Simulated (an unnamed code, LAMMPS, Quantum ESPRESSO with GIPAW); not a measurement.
# Si8Ca4O20: predicting 29Si, 17O and 43Ca parameters site by site

The model is a silicate glass of 32 atoms, Si8Ca4O20, relaxed by DFT.

```xyz
32
Lattice="7.9171 0.1076 0.0335 0.1076 7.5647 -0.0446 0.0335 -0.0446 7.5484" Properties=species:S:1:pos:R:3 pbc="T T T"
Si    4.2071    5.6590    0.3313
Si    4.1137    6.1894    3.5287
Si    2.3043    2.1955    2.4872
Si    7.2595    6.1055    7.5114
Si    6.3695    4.0231    3.7990
Si    3.4149    2.5793    7.1922
Si    4.5054    1.6556    4.5213
Si    7.8457    3.4684    1.2215
Ca    1.3560    0.2543    0.5308
Ca    1.7664    4.9630    5.8653
Ca   -0.1618    2.2791    5.9009
Ca    0.4942    6.5876    3.4901
O     4.1280    4.0255    0.0084
O     3.3914    2.5341    3.6813
O     5.9537    2.4646    4.3186
O     4.3538    1.6911    6.1580
O     2.6159    5.9642    4.0532
O     5.1813    5.0824    4.1488
O     7.7397    4.3652    4.5765
O     5.6590    6.1191    7.2453
O     6.5998    3.9190    2.1888
O     1.3631    3.4949    2.0452
O     2.9606    6.2878    7.2012
O     1.3992    0.9303    2.8675
O     2.0021    2.7406    6.4315
O     7.8170    4.4908    7.4708
O     7.6575    2.0369    0.5356
O     7.7384    6.6455    1.4178
O     3.1527    1.8020    1.0774
O     8.0797    6.8933    6.3114
O     4.2178    6.0187    1.9182
O     4.6298    0.1274    3.9823
```

Atoms are numbered through the whole cell, in this order.

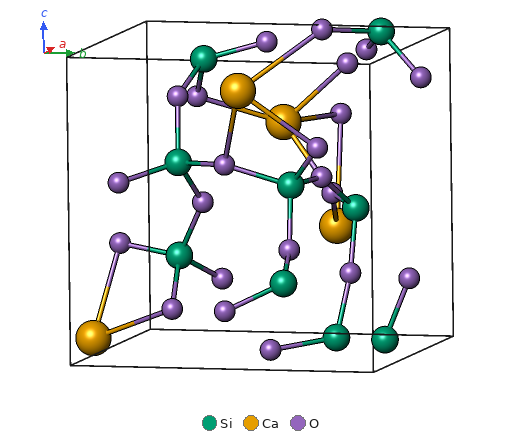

The relaxed model (silicon teal, calcium orange, oxygen purple). Some periodic images of atoms are drawn too.

```
atom       surroundings    further  mean bond (Å)  bridge angle (°)
 Si1                 Q3  next 3 Si          1.631               157
 Si2                 Q3  next 3 Si          1.640               157
 Si3                 Q3  next 3 Si          1.652               130
 Si4                 Q2  next 2 Si          1.651               134
 Si5                 Q3  next 3 Si          1.642               138
 Si6                 Q3  next 3 Si          1.641               140
 Si7                 Q4  next 4 Si          1.647               139
 Si8                 Q3  next 3 Si          1.649               128
 Ca9              Ca[6]          -          2.354                 -
Ca10              Ca[6]          -          2.366                 -
Ca11              Ca[5]          -          2.378                 -
Ca12              Ca[5]          -          2.442                 -
 O13   bridging Si-O-Si          -          1.648               155
 O14   bridging Si-O-Si          -          1.649               135
 O15   bridging Si-O-Si  near 1 Ca          1.683               134
 O16   bridging Si-O-Si          -          1.650               133
 O17  non-bridging Si-O  near 2 Ca          1.603                 -
 O18   bridging Si-O-Si          -          1.644               145
 O19  non-bridging Si-O  near 3 Ca          1.612                 -
 O20   bridging Si-O-Si          -          1.628               142
 O21   bridging Si-O-Si          -          1.635               135
 O22   bridging Si-O-Si          -          1.670               124
 O23  non-bridging Si-O  near 2 Ca          1.598                 -
 O24  non-bridging Si-O  near 2 Ca          1.602                 -
 O25  non-bridging Si-O  near 2 Ca          1.613                 -
 O26   bridging Si-O-Si  near 2 Ca          1.695               126
 O27  non-bridging Si-O  near 2 Ca          1.598                 -
 O28  non-bridging Si-O  near 2 Ca          1.620                 -
 O29   bridging Si-O-Si  near 1 Ca          1.680               132
 O30  non-bridging Si-O  near 3 Ca          1.653                 -
 O31   bridging Si-O-Si          -          1.625               172
 O32   bridging Si-O-Si          -          1.651               153
```

Q: Estimate the NMR parameters of these atoms (PBE; GIPAW shieldings, PAW field gradients).

Reference lines, from the same functional and files: 29Si: δ = (307.6 − σ) / 1.246, zero at TMS, fitted to 11 measured sites in Al2Si2O5(OH)4, Al2SiO5, BaSiO3, Li2Si2O5, LiAlSi2O6, Mg3Si4O10(OH)2, Na2Si2O5, SiO2 and SrLi2SiO4 and others, with a scatter of 1.4 ppm (standard error over the points kept). Those crystals were relaxed in atoms and cell by the unnamed code on the PAW set used for this model (soft_1). The σ that goes into the line is σ_iso plus the shape term of a spherical sample, 7.5 ppm here. No line is used for 43Ca: fewer than four measured compounds were at hand. The silicon line rests on four-coordinate oxides alone.

σ_iso holds no macroscopic shape term. C_Q is for 17O and 43Ca.

```
atom  σ_iso (ppm)  span (ppm)  δ_iso (ppm)  C_Q (MHz)   η_Q
 Si1        432.3        84.1       -106.1          -     -
 Si2        435.2        80.1       -108.4          -     -
 Si3        413.7        83.0        -91.2          -     -
 Si4        410.6        75.6        -88.7          -     -
 Si5        418.8        78.1        -95.3          -     -
 Si6        422.0        39.0        -97.8          -     -
 Si7        425.2        36.8       -100.4          -     -
 Si8        410.0        75.5        -88.2          -     -
 Ca9         1018         101            -      -4.98  0.69
Ca10         1031          99            -       3.69  0.81
Ca11         1078         165            -       6.05  0.94
Ca12         1099         118            -      -4.64  0.48
 O13        196.6        85.5            -      -6.37  0.08
 O14        192.7        71.6            -      -6.24  0.27
 O15        175.5        46.4            -      -5.44  0.58
 O16        188.9        69.8            -      -6.05  0.34
 O17        111.4       117.2            -      -3.97  0.20
 O18        199.1        78.9            -      -6.31  0.17
 O19        119.7        54.4            -      -3.19  1.00
 O20        205.8        80.5            -      -5.96  0.25
 O21        183.7        55.8            -      -5.58  0.25
 O22        178.6        52.2            -      -5.89  0.40
 O23        103.7        73.4            -      -3.03  0.11
 O24        113.4       119.1            -      -3.22  0.77
 O25         99.5        99.9            -      -3.39  0.74
 O26        163.5        25.7            -      -4.86  0.45
 O27         80.0       113.5            -      -3.21  0.25
 O28         77.5       101.1            -      -3.50  0.35
 O29        171.3        29.3            -      -5.76  0.19
 O30        137.5        54.4            -      -3.65  0.27
 O31        205.8        92.7            -      -6.71  0.10
 O32        209.1        98.5            -      -6.76  0.21
```

The mean 29Si shift doesn't fall clearly at every step from Q2 to Q4 here (-9.2 and -2.6 ppm per bridge), as the usual order would have it; the classes hold few atoms. Non-bridging oxygens have smaller couplings than bridging ones (mean P_Q 3.6 against 6.1 MHz), as their bonds to the modifiers are more ionic. Over the 6 sites of class Q3, δ_iso falls with the mean bridging angle, by 0.64 ppm for each degree (correlation -0.99; few points, so a rough guide). Over the 12 sites of class bridging Si-O-Si, σ_iso rises with the mean bridging angle, by 0.83 ppm for each degree (correlation +0.78). The shares of structural units belong to this one small cell, cooled at 10 K/ps, and are not those of a real glass; strain and the lack of motion tend to raise C_Q of tetrahedral and modifier sites. In tests on four oxide crystals this set-up gave field gradients 4 to 9 % above those of a second PAW code at oxygen, and 6 % below at Al in corundum. Semilocal functionals place the empty d states of Ca too low, which deshields neighbouring O and F too much. The k mesh (2×2×2, shifted) is coarse and was not converged for this cell.

Measured cost of this study's runs, whether or not they are used above (PBE, CaSi2O5, 32 atoms, k-mesh 2×2×2), on shared hosts:

| program | run | cutoff | hardware | wall time |
| --- | --- | --- | --- | --- |
| unnamed code | SCF and fields at the nuclei | 420 eV | 4 threads of Arm Neoverse V1 | 17 s |

Each time is that of one step. Some steps read the files of earlier runs, which need not all be listed here.

[Logs are printed without paths, hosts, clocks, repeated set-up lines and the standing remarks that a program may print on its own settings, such as how far it seeks lower states.]

[Hosts, paths, dates, database ids (printed as entryN), source tags and the programs' standing remarks are cut or masked in the printed files.]

[Where a shifted k mesh is named, it is that of the shielding runs; field gradients and relaxations by the unnamed code can have run on the unshifted mesh.]

[This study's Quantum ESPRESSO runs used a patched development version (8.0dev).]
